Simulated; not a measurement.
## Molecular dynamics of C2H9NSi (part 1 of 4)

The run: molecular dynamics of C2H9NSi. Method and program: RKS r2SCAN-D4/STO-3G.

It belongs to a series of runs on one base structure; here: dynamics from the start.

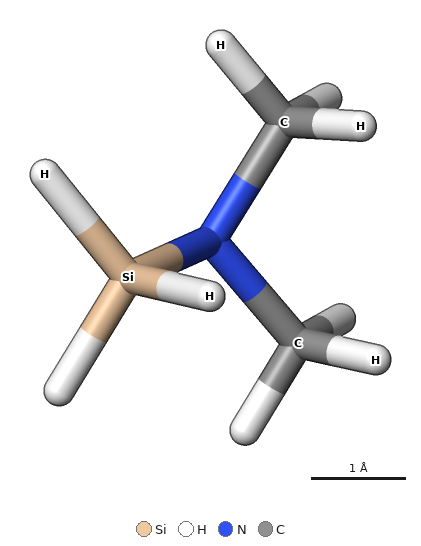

*The starting structure (stick view, seen at a tilt).*

## Input
```yaml
crystal:
  periodic: [false, false, false]
  atoms:
    - { symbol: Si, position_ang: [0.036511, -0.005973, -0.093125] }
    - { symbol: H, position_ang: [0.313375, -0.049431, 1.333975] }
    - { symbol: "N", position_ang: [1.516615, 0.017057, -1.098705] }
    - { symbol: C, position_ang: [2.355094, -1.212281, -0.896205] }
    - { symbol: H, position_ang: [1.745532, -2.106056, -1.111695] }
    - { symbol: H, position_ang: [3.205231, -1.192125, -1.601218] }
    - { symbol: H, position_ang: [2.773737, -1.316204, 0.129154] }
    - { symbol: C, position_ang: [2.368484, 1.222119, -0.820193] }
    - { symbol: H, position_ang: [3.218274, 1.237231, -1.52572] }
    - { symbol: H, position_ang: [1.768748, 2.134241, -0.978602] }
    - { symbol: H, position_ang: [2.788363, 1.256916, 0.20927] }
    - { symbol: H, position_ang: [-0.707787, 1.197729, -0.38566] }
    - { symbol: H, position_ang: [-0.718678, -1.183323, -0.456377] }
basis:
  gaussian: { orbitals: STO-3G }
hamiltonian:
  xc: r2scan
  dispersion: d4
md:
  timestep: 0.5
  n_steps: 250
  ensemble: nve
  temperature: 700.0
  initial_velocities: maxwell_boltzmann
  seed: 420952
```

Run as:
```bash
dft run input.yaml --threads 1 --pin off --max-ram 2048MiB --backend cpu --events-out ev --progress --plain --runs-dir out
```

## Log
```
Engine: dft, aarch64-unknown-linux-gnu
Functional definition: r2SCAN
  parameter k0 = 0.174
  parameter k1 = 0.065
  parameter a1 = 4.9479
  exchange = r2scan_x(k0 = k0, k1 = k1, a1 = a1)
  correlation = r2scan_c
475 factors; integrals over basis functions are off by at most 1.1e-5 eV
mean field evaluation 1: about -11448.1308 eV, gradient 2.0e1 eV
mean field evaluation 2: about -11447.8598 eV, gradient 2.3e1 eV
mean field evaluation 4: about -11449.4245 eV, gradient 3.7e-1 eV
mean field evaluation 8: about -11449.3198 eV, gradient 3.3e-2 eV
mean field -11449.31980243 eV, -420.7547421117 hartree, gradient 3.0e-5 eV, S^2 0.000000; 0 other end points of the search recorded, 0 dependent functions left out
the calculation of the forces begins
reference -11449.31980900 eV, -420.7547423530 hartree; 21, 21 occupied and 12, 12 virtual orbitals, 475 factors
md step     0: t =     0.00 fs  T =   700.0 K  F+E_penalty+E_count = -11449.38299772 eV  E_kin = 0.995302 eV  conserved = -11448.38769573 eV  (21 SCF iters)
these checks for a lower state are left out or cut short: starts, cluster_reference, orbital_swaps, neighbouring_geometries, increment
475 factors; integrals over basis functions are off by at most 1.1e-5 eV
mean field evaluation 16: about -11449.2820 eV, gradient 1.7e-1 eV
mean field -11449.28211303 eV, -420.7533570515 hartree, gradient 1.5e-5 eV, S^2 0.000000; 0 other end points of the search recorded, 0 dependent functions left out
the calculation of the forces begins
reference -11449.28211961 eV, -420.7533572934 hartree; 21, 21 occupied and 12, 12 virtual orbitals, 475 factors
md step     1: t =     0.50 fs  T =   673.9 K  F+E_penalty+E_count = -11449.34524725 eV  E_kin = 0.958237 eV  conserved = -11448.38701039 eV  (23 SCF iters)
[... from here on the SCF iterations and repeated set-up lines of each step are left out, up to the last step ...]
md step     2: t =     1.00 fs  T =   603.7 K  F+E_penalty+E_count = -11449.24334117 eV  E_kin = 0.858447 eV  conserved = -11448.38489436 eV  (24 SCF iters)
md step     3: t =     1.50 fs  T =   512.1 K  F+E_penalty+E_count = -11449.11031755 eV  E_kin = 0.728182 eV  conserved = -11448.38213550 eV  (23 SCF iters)
md step     4: t =     2.00 fs  T =   428.0 K  F+E_penalty+E_count = -11448.98853995 eV  E_kin = 0.608488 eV  conserved = -11448.38005206 eV  (24 SCF iters)
md step     5: t =     2.50 fs  T =   373.0 K  F+E_penalty+E_count = -11448.90994608 eV  E_kin = 0.530326 eV  conserved = -11448.37962004 eV  (24 SCF iters)
md step     6: t =     3.00 fs  T =   352.3 K  F+E_penalty+E_count = -11448.88163756 eV  E_kin = 0.500948 eV  conserved = -11448.38069003 eV  (24 SCF iters)
md step     7: t =     3.50 fs  T =   355.5 K  F+E_penalty+E_count = -11448.88769770 eV  E_kin = 0.505438 eV  conserved = -11448.38225970 eV  (24 SCF iters)
md step     8: t =     4.00 fs  T =   365.9 K  F+E_penalty+E_count = -11448.90364949 eV  E_kin = 0.520240 eV  conserved = -11448.38340941 eV  (24 SCF iters)
md step     9: t =     4.50 fs  T =   370.4 K  F+E_penalty+E_count = -11448.91052601 eV  E_kin = 0.526718 eV  conserved = -11448.38380817 eV  (25 SCF iters)
md step    10: t =     5.00 fs  T =   363.7 K  F+E_penalty+E_count = -11448.90071133 eV  E_kin = 0.517131 eV  conserved = -11448.38358049 eV  (25 SCF iters)
md step    11: t =     5.50 fs  T =   347.2 K  F+E_penalty+E_count = -11448.87673028 eV  E_kin = 0.493728 eV  conserved = -11448.38300219 eV  (25 SCF iters)
md step    12: t =     6.00 fs  T =   326.9 K  F+E_penalty+E_count = -11448.84718854 eV  E_kin = 0.464840 eV  conserved = -11448.38234820 eV  (26 SCF iters)
md step    13: t =     6.50 fs  T =   309.8 K  F+E_penalty+E_count = -11448.82238282 eV  E_kin = 0.440523 eV  conserved = -11448.38186015 eV  (26 SCF iters)
md step    14: t =     7.00 fs  T =   301.5 K  F+E_penalty+E_count = -11448.81035258 eV  E_kin = 0.428640 eV  conserved = -11448.38171280 eV  (26 SCF iters)
md step    15: t =     7.50 fs  T =   303.9 K  F+E_penalty+E_count = -11448.81402502 eV  E_kin = 0.432074 eV  conserved = -11448.38195129 eV  (25 SCF iters)
md step    16: t =     8.00 fs  T =   315.1 K  F+E_penalty+E_count = -11448.83043506 eV  E_kin = 0.447977 eV  conserved = -11448.38245786 eV  (25 SCF iters)
md step    17: t =     8.50 fs  T =   330.2 K  F+E_penalty+E_count = -11448.85246563 eV  E_kin = 0.469451 eV  conserved = -11448.38301495 eV  (23 SCF iters)
md step    18: t =     9.00 fs  T =   343.6 K  F+E_penalty+E_count = -11448.87207277 eV  E_kin = 0.488616 eV  conserved = -11448.38345670 eV  (25 SCF iters)
md step    19: t =     9.50 fs  T =   351.1 K  F+E_penalty+E_count = -11448.88296641 eV  E_kin = 0.499259 eV  conserved = -11448.38370711 eV  (25 SCF iters)
md step    20: t =    10.00 fs  T =   350.5 K  F+E_penalty+E_count = -11448.88208901 eV  E_kin = 0.498404 eV  conserved = -11448.38368474 eV  (24 SCF iters)
md step    21: t =    10.50 fs  T =   343.0 K  F+E_penalty+E_count = -11448.87100902 eV  E_kin = 0.487753 eV  conserved = -11448.38325638 eV  (25 SCF iters)
md step    22: t =    11.00 fs  T =   334.1 K  F+E_penalty+E_count = -11448.85754285 eV  E_kin = 0.475096 eV  conserved = -11448.38244683 eV  (25 SCF iters)
md step    23: t =    11.50 fs  T =   332.6 K  F+E_penalty+E_count = -11448.85462152 eV  E_kin = 0.472918 eV  conserved = -11448.38170348 eV  (25 SCF iters)
md step    24: t =    12.00 fs  T =   345.7 K  F+E_penalty+E_count = -11448.87322019 eV  E_kin = 0.491539 eV  conserved = -11448.38168159 eV  (26 SCF iters)
md step    25: t =    12.50 fs  T =   372.9 K  F+E_penalty+E_count = -11448.91285958 eV  E_kin = 0.530272 eV  conserved = -11448.38258762 eV  (25 SCF iters)
md step    26: t =    13.00 fs  T =   404.4 K  F+E_penalty+E_count = -11448.95883888 eV  E_kin = 0.574939 eV  conserved = -11448.38389969 eV  (24 SCF iters)
md step    27: t =    13.50 fs  T =   425.6 K  F+E_penalty+E_count = -11448.98994686 eV  E_kin = 0.605091 eV  conserved = -11448.38485556 eV  (25 SCF iters)
md step    28: t =    14.00 fs  T =   425.5 K  F+E_penalty+E_count = -11448.98999438 eV  E_kin = 0.604977 eV  conserved = -11448.38501778 eV  (25 SCF iters)
md step    29: t =    14.50 fs  T =   401.3 K  F+E_penalty+E_count = -11448.95498312 eV  E_kin = 0.570611 eV  conserved = -11448.38437222 eV  (24 SCF iters)
md step    30: t =    15.00 fs  T =   359.2 K  F+E_penalty+E_count = -11448.89385314 eV  E_kin = 0.510692 eV  conserved = -11448.38316137 eV  (25 SCF iters)
md step    31: t =    15.50 fs  T =   311.7 K  F+E_penalty+E_count = -11448.82490202 eV  E_kin = 0.443161 eV  conserved = -11448.38174141 eV  (25 SCF iters)
md step    32: t =    16.00 fs  T =   274.0 K  F+E_penalty+E_count = -11448.77008556 eV  E_kin = 0.389568 eV  conserved = -11448.38051762 eV  (24 SCF iters)
md step    33: t =    16.50 fs  T =   259.2 K  F+E_penalty+E_count = -11448.74847209 eV  E_kin = 0.368609 eV  conserved = -11448.37986266 eV  (23 SCF iters, 3 dispersion substeps)
md step    34: t =    17.00 fs  T =   274.5 K  F+E_penalty+E_count = -11448.77030144 eV  E_kin = 0.390312 eV  conserved = -11448.37998915 eV  (24 SCF iters, 3 dispersion substeps)
md step    35: t =    17.50 fs  T =   318.4 K  F+E_penalty+E_count = -11448.83360062 eV  E_kin = 0.452730 eV  conserved = -11448.38087032 eV  (24 SCF iters, 3 dispersion substeps)
md step    36: t =    18.00 fs  T =   381.4 K  F+E_penalty+E_count = -11448.92453599 eV  E_kin = 0.542254 eV  conserved = -11448.38228154 eV  (22 SCF iters, 3 dispersion substeps)
md step    37: t =    18.50 fs  T =   448.0 K  F+E_penalty+E_count = -11449.02093901 eV  E_kin = 0.637036 eV  conserved = -11448.38390332 eV  (24 SCF iters, 3 dispersion substeps)
md step    38: t =    19.00 fs  T =   500.8 K  F+E_penalty+E_count = -11449.09749609 eV  E_kin = 0.712116 eV  conserved = -11448.38538043 eV  (25 SCF iters, 3 dispersion substeps)
md step    39: t =    19.50 fs  T =   524.2 K  F+E_penalty+E_count = -11449.13163923 eV  E_kin = 0.745331 eV  conserved = -11448.38630872 eV  (24 SCF iters, 3 dispersion substeps)
md step    40: t =    20.00 fs  T =   509.0 K  F+E_penalty+E_count = -11449.11004766 eV  E_kin = 0.723785 eV  conserved = -11448.38626316 eV  (25 SCF iters, 3 dispersion substeps)
md step    41: t =    20.50 fs  T =   457.1 K  F+E_penalty+E_count = -11449.03496628 eV  E_kin = 0.649945 eV  conserved = -11448.38502167 eV  (25 SCF iters, 3 dispersion substeps)
md step    42: t =    21.00 fs  T =   382.7 K  F+E_penalty+E_count = -11448.92703356 eV  E_kin = 0.544165 eV  conserved = -11448.38286895 eV  (24 SCF iters, 3 dispersion substeps)
md step    43: t =    21.50 fs  T =   309.1 K  F+E_penalty+E_count = -11448.82026302 eV  E_kin = 0.439559 eV  conserved = -11448.38070404 eV  (24 SCF iters, 3 dispersion substeps)
md step    44: t =    22.00 fs  T =   259.3 K  F+E_penalty+E_count = -11448.74825411 eV  E_kin = 0.368678 eV  conserved = -11448.37957577 eV  (24 SCF iters, 3 dispersion substeps)
md step    45: t =    22.50 fs  T =   245.2 K  F+E_penalty+E_count = -11448.72858378 eV  E_kin = 0.348641 eV  conserved = -11448.37994236 eV  (24 SCF iters, 3 dispersion substeps)
md step    46: t =    23.00 fs  T =   263.4 K  F+E_penalty+E_count = -11448.75589363 eV  E_kin = 0.374482 eV  conserved = -11448.38141178 eV  (24 SCF iters, 3 dispersion substeps)
md step    47: t =    23.50 fs  T =   298.5 K  F+E_penalty+E_count = -11448.80752741 eV  E_kin = 0.424390 eV  conserved = -11448.38313710 eV  (24 SCF iters, 3 dispersion substeps)
md step    48: t =    24.00 fs  T =   331.9 K  F+E_penalty+E_count = -11448.85627235 eV  E_kin = 0.471910 eV  conserved = -11448.38436272 eV  (24 SCF iters, 3 dispersion substeps)
md step    49: t =    24.50 fs  T =   349.9 K  F+E_penalty+E_count = -11448.88217108 eV  E_kin = 0.497471 eV  conserved = -11448.38470023 eV  (24 SCF iters, 3 dispersion substeps)
md step    50: t =    25.00 fs  T =   347.9 K  F+E_penalty+E_count = -11448.87882279 eV  E_kin = 0.494645 eV  conserved = -11448.38417751 eV  (24 SCF iters, 3 dispersion substeps)
md step    51: t =    25.50 fs  T =   330.6 K  F+E_penalty+E_count = -11448.85319808 eV  E_kin = 0.470047 eV  conserved = -11448.38315123 eV  (25 SCF iters, 3 dispersion substeps)
md step    52: t =    26.00 fs  T =   308.2 K  F+E_penalty+E_count = -11448.82030495 eV  E_kin = 0.438191 eV  conserved = -11448.38211360 eV  (24 SCF iters, 3 dispersion substeps)
md step    53: t =    26.50 fs  T =   291.3 K  F+E_penalty+E_count = -11448.79564142 eV  E_kin = 0.414172 eV  conserved = -11448.38146943 eV  (24 SCF iters, 3 dispersion substeps)
md step    54: t =    27.00 fs  T =   286.7 K  F+E_penalty+E_count = -11448.78895531 eV  E_kin = 0.407596 eV  conserved = -11448.38135886 eV  (24 SCF iters, 3 dispersion substeps)
md step    55: t =    27.50 fs  T =   295.6 K  F+E_penalty+E_count = -11448.80191071 eV  E_kin = 0.420235 eV  conserved = -11448.38167593 eV  (22 SCF iters, 3 dispersion substeps)
md step    56: t =    28.00 fs  T =   314.6 K  F+E_penalty+E_count = -11448.82951797 eV  E_kin = 0.447300 eV  conserved = -11448.38221775 eV  (25 SCF iters, 3 dispersion substeps)
md step    57: t =    28.50 fs  T =   337.9 K  F+E_penalty+E_count = -11448.86323780 eV  E_kin = 0.480438 eV  conserved = -11448.38279973 eV  (24 SCF iters, 3 dispersion substeps)
md step    58: t =    29.00 fs  T =   359.2 K  F+E_penalty+E_count = -11448.89400885 eV  E_kin = 0.510744 eV  conserved = -11448.38326478 eV  (24 SCF iters, 3 dispersion substeps)
md step    59: t =    29.50 fs  T =   373.7 K  F+E_penalty+E_count = -11448.91487275 eV  E_kin = 0.531417 eV  conserved = -11448.38345539 eV  (24 SCF iters, 3 dispersion substeps)
md step    60: t =    30.00 fs  T =   379.9 K  F+E_penalty+E_count = -11448.92339969 eV  E_kin = 0.540135 eV  conserved = -11448.38326486 eV  (25 SCF iters, 3 dispersion substeps)
md step    61: t =    30.50 fs  T =   380.0 K  F+E_penalty+E_count = -11448.92307077 eV  E_kin = 0.540288 eV  conserved = -11448.38278263 eV  (25 SCF iters, 3 dispersion substeps)
md step    62: t =    31.00 fs  T =   379.2 K  F+E_penalty+E_count = -11448.92160385 eV  E_kin = 0.539231 eV  conserved = -11448.38237245 eV  (24 SCF iters, 3 dispersion substeps)
md step    63: t =    31.50 fs  T =   381.8 K  F+E_penalty+E_count = -11448.92537468 eV  E_kin = 0.542897 eV  conserved = -11448.38247800 eV  (24 SCF iters, 3 dispersion substeps)
md step    64: t =    32.00 fs  T =   386.7 K  F+E_penalty+E_count = -11448.93298441 eV  E_kin = 0.549771 eV  conserved = -11448.38321375 eV  (24 SCF iters, 3 dispersion substeps)
md step    65: t =    32.50 fs  T =   386.5 K  F+E_penalty+E_count = -11448.93372315 eV  E_kin = 0.549540 eV  conserved = -11448.38418317 eV  (24 SCF iters)
md step    66: t =    33.00 fs  T =   371.8 K  F+E_penalty+E_count = -11448.91344354 eV  E_kin = 0.528690 eV  conserved = -11448.38475378 eV  (24 SCF iters)
md step    67: t =    33.50 fs  T =   337.3 K  F+E_penalty+E_count = -11448.86401121 eV  E_kin = 0.479536 eV  conserved = -11448.38447545 eV  (24 SCF iters)
md step    68: t =    34.00 fs  T =   286.1 K  F+E_penalty+E_count = -11448.79009009 eV  E_kin = 0.406751 eV  conserved = -11448.38333957 eV  (24 SCF iters)
md step    69: t =    34.50 fs  T =   230.4 K  F+E_penalty+E_count = -11448.70935819 eV  E_kin = 0.327592 eV  conserved = -11448.38176644 eV  (24 SCF iters)
md step    70: t =    35.00 fs  T =   186.8 K  F+E_penalty+E_count = -11448.64608005 eV  E_kin = 0.265652 eV  conserved = -11448.38042848 eV  (24 SCF iters)
md step    71: t =    35.50 fs  T =   169.4 K  F+E_penalty+E_count = -11448.62082394 eV  E_kin = 0.240893 eV  conserved = -11448.37993112 eV  (24 SCF iters)
md step    72: t =    36.00 fs  T =   183.4 K  F+E_penalty+E_count = -11448.64124750 eV  E_kin = 0.260775 eV  conserved = -11448.38047203 eV  (24 SCF iters)
md step    73: t =    36.50 fs  T =   223.1 K  F+E_penalty+E_count = -11448.69899682 eV  E_kin = 0.317264 eV  conserved = -11448.38173315 eV  (25 SCF iters)
md step    74: t =    37.00 fs  T =   275.1 K  F+E_penalty+E_count = -11448.77430749 eV  E_kin = 0.391182 eV  conserved = -11448.38312506 eV  (22 SCF iters)
md step    75: t =    37.50 fs  T =   324.0 K  F+E_penalty+E_count = -11448.84485248 eV  E_kin = 0.460692 eV  conserved = -11448.38416075 eV  (24 SCF iters)
md step    76: t =    38.00 fs  T =   357.8 K  F+E_penalty+E_count = -11448.89336413 eV  E_kin = 0.508709 eV  conserved = -11448.38465497 eV  (25 SCF iters)
md step    77: t =    38.50 fs  T =   370.2 K  F+E_penalty+E_count = -11448.91099987 eV  E_kin = 0.526361 eV  conserved = -11448.38463933 eV  (24 SCF iters)
md step    78: t =    39.00 fs  T =   360.9 K  F+E_penalty+E_count = -11448.89729396 eV  E_kin = 0.513093 eV  conserved = -11448.38420090 eV  (24 SCF iters)
md step    79: t =    39.50 fs  T =   334.5 K  F+E_penalty+E_count = -11448.85895721 eV  E_kin = 0.475553 eV  conserved = -11448.38340415 eV  (23 SCF iters)
md step    80: t =    40.00 fs  T =   299.8 K  F+E_penalty+E_count = -11448.80867891 eV  E_kin = 0.426324 eV  conserved = -11448.38235507 eV  (24 SCF iters)
md step    81: t =    40.50 fs  T =   268.5 K  F+E_penalty+E_count = -11448.76304689 eV  E_kin = 0.381717 eV  conserved = -11448.38132997 eV  (25 SCF iters)
md step    82: t =    41.00 fs  T =   251.3 K  F+E_penalty+E_count = -11448.73800533 eV  E_kin = 0.357257 eV  conserved = -11448.38074872 eV  (24 SCF iters)
md step    83: t =    41.50 fs  T =   254.3 K  F+E_penalty+E_count = -11448.74246282 eV  E_kin = 0.361544 eV  conserved = -11448.38091905 eV  (25 SCF iters)
md step    84: t =    42.00 fs  T =   275.7 K  F+E_penalty+E_count = -11448.77380576 eV  E_kin = 0.392040 eV  conserved = -11448.38176565 eV  (24 SCF iters)
md step    85: t =    42.50 fs  T =   306.8 K  F+E_penalty+E_count = -11448.81910695 eV  E_kin = 0.436251 eV  conserved = -11448.38285609 eV  (25 SCF iters)
md step    86: t =    43.00 fs  T =   336.1 K  F+E_penalty+E_count = -11448.86161998 eV  E_kin = 0.477918 eV  conserved = -11448.38370197 eV  (25 SCF iters)
md step    87: t =    43.50 fs  T =   354.6 K  F+E_penalty+E_count = -11448.88828049 eV  E_kin = 0.504263 eV  conserved = -11448.38401788 eV  (25 SCF iters)
```

Cost: the r2SCAN-D4/STO-3G dynamics run behind this (13 atoms in its input) took 12 min (wall time) on one thread of Arm Neoverse V2, with a peak memory of 0.11 GiB. The host was shared with other jobs. The program was a development build.
